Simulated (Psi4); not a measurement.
# TPSS/6-311+G(d,p) run of C2H2N2 (SMILES N#CC=N)

Aim: the vertical singlet–triplet gap of C2H2N2 at TPSS/6-311+G**, from 2 runs. 

The results are computed with Psi4 1.11.

### 1 Starting point

The species is C2H2N2 (6 atoms), typed as a singlet with charge 0. SMILES: `N#CC=N`. The coordinates come from a GFN2-xTB relaxation.

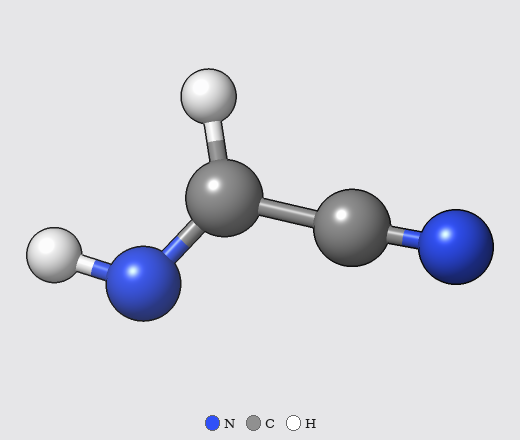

The structure, seen from a chosen angle (nitrogen blue, carbon grey, hydrogen white).

### 2 A single-point energy at TPSS/6-311+G(d,p)

Contents of calc.dat:

```
memory 1.6 GB

molecule {
  0 1
  N      0.688470    -1.947810     1.152190
  C      0.404610    -0.983360     0.605210
  C      0.113160     0.238110    -0.068720
  N     -1.021350     0.433600    -0.569790
  H      0.968350     0.930790    -0.083620
  H     -1.153240     1.328670    -1.035260
  units angstrom
  symmetry c1
  no_reorient
  no_com
}

set {
  puream               true
  e_convergence        1e-09
  d_convergence        1e-08
  scf_type             pk
  dft_radial_points    99
  dft_spherical_points 590
}

e_tot, wfn = energy('tpss/6-311+G**', return_wfn=True)
oeprop(wfn, 'LOWDIN_CHARGES', 'MULLIKEN_CHARGES', 'QUADRUPOLE')
```

Command:

```bash
$ psi4 -i calc.dat -o calc.out -n 1
```

calc.out:

```text
Psi4 1.11 release

   => Loading Basis Set <=

    Name: 6-311+G**
    Role: ORBITAL
    Keyword: BASIS

         ---------------------------------------------------------
                                   SCF
                              RKS Reference
                        1 Threads,   1525 MiB Core
         ---------------------------------------------------------

  ==> Geometry <==

    Molecular point group: c1
    Full point group: C1

    Geometry (in Angstrom), charge = 0, multiplicity = 1:

       Center              X                  Y                   Z               Mass
    ------------   -----------------  -----------------  -----------------  -----------------
         N            0.688470000000    -1.947810000000     1.152190000000    14.003074004430
         C            0.404610000000    -0.983360000000     0.605210000000    12.000000000000
         C            0.113160000000     0.238110000000    -0.068720000000    12.000000000000
         N           -1.021350000000     0.433600000000    -0.569790000000    14.003074004430
         H            0.968350000000     0.930790000000    -0.083620000000     1.007825032230
         H           -1.153240000000     1.328670000000    -1.035260000000     1.007825032230

  Running in c1 symmetry.

[... 76 lines left out ...]
    Weights Tolerance      =       1.00E-15
[... 50 lines left out ...]
   @RKS iter   1:  -186.61266963405365   -3.23746e-01   8.53656e-03 ADIIS/DIIS
[... 2 lines left out ...]
   @RKS iter   4:  -186.93909223700567   -7.48570e-02   1.41279e-03 ADIIS/DIIS
[... 2 lines left out ...]
   @RKS iter   7:  -186.94848024809829   -1.95263e-04   3.38861e-05 DIIS
[... 2 lines left out ...]
   @RKS iter  10:  -186.94848591993721   -4.59627e-09   2.87022e-07 DIIS
[... 2 lines left out ...]
  Energy and wave function converged.
[... 35 lines left out ...]
    Nuclear Repulsion Energy =             90.9777598600188071
[... 2 lines left out ...]
    DFT Exchange-Correlation Energy =     -25.3885362653135545
[... 2 lines left out ...]
    Total Energy =                       -186.9484859203442966
[... 16 lines left out ...]
 Dipole Z            :        -12.2769966           11.6725737           -0.6044229
[... 18 lines left out ...]
 Dipole Z            :        -12.2769966           11.6725737           -0.6044229
[... 2 lines left out ...]
 L = 2.  Multiply by 1.3450342976 to convert [e a0^2] to [Debye ang]
 Quadrupole XX       :        -68.1757374           49.8048491          -18.3708883
 Quadrupole XY       :         55.4010488          -54.7930055            0.6080433
 Quadrupole XZ       :        -44.1715054           43.4310714           -0.7404340
[... 5 lines of this table left out ...]
 Traceless ZZ        :         25.4437185          -24.8238010            0.6199176

 ------------------------------------------------------------------------------------
  Mulliken Charges: (a.u.)
   Center  Symbol    Alpha    Beta     Spin     Total
       1     N     3.63329  3.63329  0.00000 -0.26659
       2     C     2.90084  2.90084  0.00000  0.19832
       3     C     3.03736  3.03736  0.00000 -0.07472
       4     N     3.63087  3.63087  0.00000 -0.26174
       5     H     0.42120  0.42120  0.00000  0.15760
       6     H     0.37644  0.37644  0.00000  0.24712

   Total alpha = 14.00000, Total beta = 14.00000, Total charge =  0.00000

  Lowdin Charges: (a.u.)
   Center  Symbol    Alpha    Beta     Spin     Total
       1     N     3.50978  3.50978  0.00000 -0.01955
       2     C     3.02560  3.02560  0.00000 -0.05119
       3     C     3.01615  3.01615  0.00000 -0.03229
       4     N     3.52967  3.52967  0.00000 -0.05934
       5     H     0.46343  0.46343  0.00000  0.07314
       6     H     0.45538  0.45538  0.00000  0.08923

  Total alpha = 14.00000, Total beta = 14.00000, Total charge =  0.00000

    Psi4 run time: 0:00:42.80
```

Wall time 45 s (1 thread of Intel Xeon Platinum 8488C (Sapphire Rapids), shared host); peak memory 0.77 GiB.

### 3 The triplet: energy and gradient at UTPSS/6-311+G(d,p)

Contents of c2h2n2.py:

```python
import psi4

psi4.set_memory(1600000000)
psi4.set_num_threads(1)
psi4.core.set_output_file('run.log', False)

m = psi4.geometry("""
0 3
N      1.30101975    -3.68082744     2.17732354
C      0.76460209    -1.85828108     1.14368115
C      0.21384141     0.44996269    -0.12986198
N     -1.93007178     0.81938525    -1.07674705
H      1.82991629     1.75893818    -0.15801890
H     -2.17930776     2.51082241    -1.95635787
units au
symmetry c1
""")

options = {'reference': 'uks', 'puream': True, 'e_convergence': 1e-09, 'd_convergence': 1e-08, 'scf_type': 'pk', 'dft_radial_points': 99, 'dft_spherical_points': 590, 'maxiter': 200}
psi4.set_options(options)

E, wfn = psi4.gradient('tpss/6-311+G**', molecule=m, return_wfn=True)
print('gradient / Eh bohr^-1')
print(E.np.round(6))
print(f'energy = {wfn.energy():.10f} Eh')
```

Command:

```bash
$ python c2h2n2.py
```

run.log, cut to the lines that bear on the results:

```text
[...]
  Running in c1 symmetry.
[...]
   @UKS iter   2:  -184.87281089716930    1.58273e+00   1.54734e-02 DIIS/ADIIS
[...]
   @UKS iter  14:  -186.81087285558951   -1.37675e-09   7.95191e-08 DIIS
[...]
  -Total Gradient:
     Atom            X                  Y                   Z
    ------   -----------------  -----------------  -----------------
       1       -0.016735121893     0.063509559985    -0.035491733991
       2        0.009412414187    -0.074575236415     0.038094554469
       3       -0.089759601644     0.078279066244    -0.068996907969
       4        0.057071090024    -0.065397625497     0.051148331454
       5        0.008942186034    -0.007066338696     0.006508840494
       6        0.031066513290     0.005248486668     0.008736546589
[...]
```

On the terminal:

```text
gradient / Eh bohr^-1
[[-0.016735  0.06351  -0.035492]
 [ 0.009412 -0.074575  0.038095]
 [-0.08976   0.078279 -0.068997]
 [ 0.057071 -0.065398  0.051148]
 [ 0.008942 -0.007066  0.006509]
 [ 0.031067  0.005248  0.008737]]
energy = -186.8108728557 Eh
```

Run time: 1.9 min. Hardware: 1 thread of Intel Xeon Platinum 8488C (Sapphire Rapids), shared host; peak memory 0.78 GiB.

### 4 Summary of results

At TPSS/6-311+G**:

```
                                        quantity          value
                           singlet: total energy  -186.94849 Eh
                          singlet: dipole moment         4.16 D
                            singlet: HOMO energy       -7.39 eV
                            singlet: LUMO energy       -3.22 eV
                          singlet: HOMO–LUMO gap        4.17 eV
                           triplet: total energy  -186.81087 Eh
                          triplet: dipole moment         5.46 D
     triplet: HOMO energy (highest over α and β)       -3.90 eV
                                   triplet: ⟨S²⟩          2.007
               triplet: largest force on an atom     7.078 eV/Å
vertical energy of the triplet above the singlet       3.745 eV
```

What this shows: At this shape the triplet lies 3.74 eV (361 kJ/mol) above the singlet. Mulliken charges (singlet) run from -0.27 on N1 to +0.25 on H6; in a basis this large or diffuse they mean little.
